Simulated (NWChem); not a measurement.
# Single-point calculation, with input and output: HCl

System: HCl.
Method: B97-D/def2-SVP, RKS, dispersion own D2 (NWChem 7.3.0).

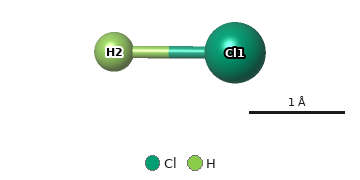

Fig. 1: The input geometry (ball-and-stick view, seen on its broad side; atoms are numbered from 1 in the order of the input).

Input file:
```
start a
title "ClH"
memory stack 880 mb heap 220 mb global 1100 mb
charge 0

geometry units angstrom noautosym nocenter noautoz
   Cl    -0.975980     0.449720     3.774170
   H     -0.713200     1.241580     2.805050
end

basis "ao basis" spherical bse
   * library def2-SVP
end

dft
   xc becke97-d
   grid fine
   convergence energy 1e-08
   iterations 100
   mulliken
   print low
end

task dft energy
```

Command:
```bash
nwchem a.nw > a.out
```

What the program printed:
```
Northwest Computational Chemistry Package (NWChem) 7.3.0
             --------------------------------------------------------

           Job information
           ---------------

    nwchem branch   = 7.3.0
    use scalapack   = T
    input           = a.nw
    prefix          = a.
    data base       = ./a.db
    status          = startup
    nproc           =        1

           Memory information
           ------------------

    heap     =     28835840 doubles =      220.0 Mbytes
    stack    =    115343357 doubles =      880.0 Mbytes
    global   =    144179200 doubles =     1100.0 Mbytes (distinct from heap & stack)
    total    =    288358397 doubles =     2200.0 Mbytes
    verify   = yes
    hardfail = no

           Directory information
           ---------------------

  0 permanent = .
  0 scratch   = .

                                NWChem Input Module
                                -------------------

                                        ClH
                                        ---

 Scaling coordinates for geometry "geometry" by  1.889725989
 (inverse scale =  0.529177249)

                             Geometry "geometry" -> ""
                             -------------------------

 Output coordinates in angstroms (scale by  1.889725989 to convert to a.u.)

  No.       Tag          Charge          X              Y              Z
 ---- ---------------- ---------- -------------- -------------- --------------
    1 Cl                  17.0000    -0.97598000     0.44972000     3.77417000
    2 H                    1.0000    -0.71320000     1.24158000     2.80505000

      Atomic Mass
      -----------

      Cl                34.968850
      H                  1.007825

 Effective nuclear repulsion energy (a.u.)       7.0348170311

            Nuclear Dipole moment (a.u.)
            ----------------------------
        X                 Y               Z
 ---------------- ---------------- ----------------
   -32.7014436707    16.7936547098   126.5472771677

            XYZ format geometry
            -------------------
     2
 geometry
 Cl                   -0.97598000     0.44972000     3.77417000
 H                    -0.71320000     1.24158000     2.80505000

 ==============================================================================
                                internuclear distances
 ------------------------------------------------------------------------------
       center one      |      center two      | atomic units |  angstroms
 ------------------------------------------------------------------------------
    2 H                |   1 Cl               |     2.41655  |     1.27878
 ------------------------------------------------------------------------------
                         number of included internuclear distances:          1
 ==============================================================================

 Summary of "ao basis" -> "" (spherical)
 ------------------------------------------------------------------------------
       Tag                 Description            Shells   Functions and Types
 ---------------- ------------------------------  ------  ---------------------
 *                          def2-SVP                  on all atoms

                                 NWChem DFT Module
                                 -----------------

                                        ClH

                      Basis "ao basis" -> "ao basis" (spherical)
                      -----
  [basis functions not shown]

 Summary of "ao basis" -> "ao basis" (spherical)
 ------------------------------------------------------------------------------
       Tag                 Description            Shells   Functions and Types
 ---------------- ------------------------------  ------  ---------------------
 Cl                         def2-SVP                 8       18   4s3p1d
 H                          def2-SVP                 3        5   2s1p

  Caching 1-el integrals
   Time after variat. SCF:      0.0

     ---------------------------------------------
      Total Density - Mulliken Population Analysis
     ---------------------------------------------

    Atom       Charge   Shell Charges
 -----------   ------   -------------------------------------------------------
    1 Cl  17    17.32   2.00  1.99  1.22  0.70  5.94  2.15  3.30  0.01
    2 H    1     0.68   0.51  0.13  0.04
   Time prior to 1st pass:      0.0

           Memory utilization after 1st SCF pass:
           Heap Space remaining (MW):        0.00                  18
          Stack Space remaining (MW):      115.34           115343100

   convergence    iter        energy       DeltaE   RMS-Dens  Diis-err    time
 ---------------- ----- ----------------- --------- --------- ---------  ------
 d= 0,ls=0.0,diis     1   -460.6661319224 -4.68D+02  2.26D-02  1.51D-01     0.1
 d= 0,ls=0.0,diis     2   -460.6719525465 -5.82D-03  1.21D-02  8.10D-02     0.2
 d= 0,ls=0.0,diis     3   -460.6840994096 -1.21D-02  3.20D-03  6.78D-03     0.3
 d= 0,ls=0.0,diis     4   -460.6850696725 -9.70D-04  5.53D-04  1.41D-04     0.4
 d= 0,ls=0.0,diis     5   -460.6850857177 -1.60D-05  7.30D-05  4.89D-06     0.4
 d= 0,ls=0.0,diis     6   -460.6850863493 -6.32D-07  7.51D-06  3.90D-08     0.5
 d= 0,ls=0.0,diis     7   -460.6850863553 -6.07D-09  1.35D-07  1.04D-11     0.6

         Total DFT energy =     -460.685086355347
      One electron energy =     -650.177325652487
           Coulomb energy =      211.125804507249
    Exchange-Corr. energy =      -28.668379195356
 Nuclear repulsion energy =        7.034817031117

    Dispersion correction =       -0.000003045869

 Numeric. integr. density =       17.999999950945

     Total iterative time =      0.5s

     ---------------------------------------------
      Total Density - Mulliken Population Analysis
     ---------------------------------------------

    Atom       Charge   Shell Charges
 -----------   ------   -------------------------------------------------------
    1 Cl  17    17.14   2.00  1.98  1.27  0.68  5.93  2.18  3.08  0.02
    2 H    1     0.86   0.70  0.12  0.05

     -------------------------------------------
      Total Density - Lowdin Population Analysis
     -------------------------------------------

    Atom       Charge   Shell Charges
 -----------   ------   -------------------------------------------------------
    1 Cl  17    17.01   2.00  1.95  1.04  0.80  5.82  2.27  3.10  0.02
    2 H    1     0.99   0.60  0.27  0.12

 Task  times  cpu:        0.6s     wall:        0.6s
 Total times  cpu:        0.6s     wall:        0.6s
```

Results in brief:

```csv
quantity,value
outcome,converged
total energy,−460.685086 hartree
dispersion energy,−0.000003 hartree
hardware,"1 thread of Intel Xeon (Granite Rapids), 16 GiB of memory available, shared host"
wall time,1.1 s
peak memory,0.11 GiB
```
